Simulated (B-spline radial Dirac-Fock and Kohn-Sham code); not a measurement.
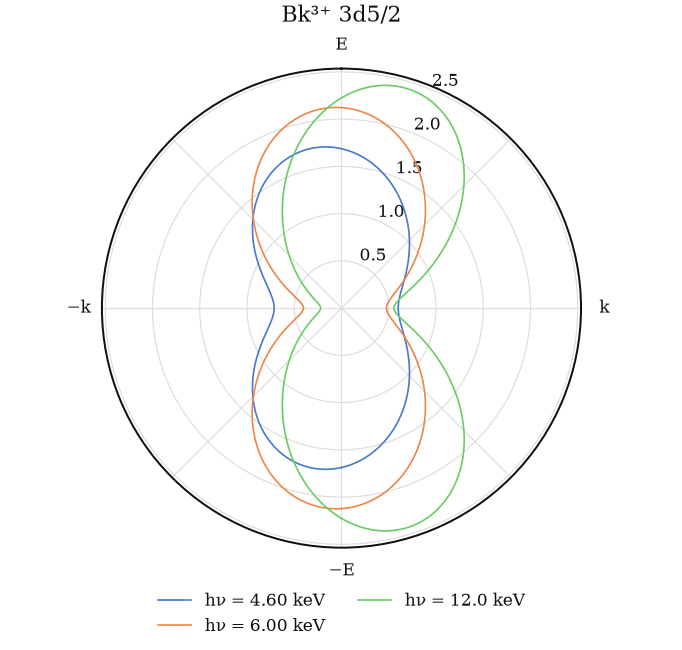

**Figure.** Angular distribution of photoelectrons from M5 (3d5/2) in the plane of the polarisation E (up) and the photon direction k (right), relative to an isotropic one. It refers to berkelium in charge state +3 (Bk³⁺). The calculation used a Dirac–Hartree–Slater potential; 1 + βP₂(cos θ) + (δ + γ cos²θ) sin θ cos φ with E1 and E1–E2 terms (a B-spline radial atomic code). Open shells are averaged over j.

Describe what the figure shows.

At 4.60 keV, β = 0.687, γ = −0.325 and δ = −0.056. At 6.00 keV, β = 1.122, γ = −0.179 and δ = 0.037. At 12.0 keV, β = 1.225, γ = 1.152 and δ = 0.167. At 12.0 keV the emission 45° forward of E is 2.3 times that 45° backward, and the lobe peaks 16° from E towards k.
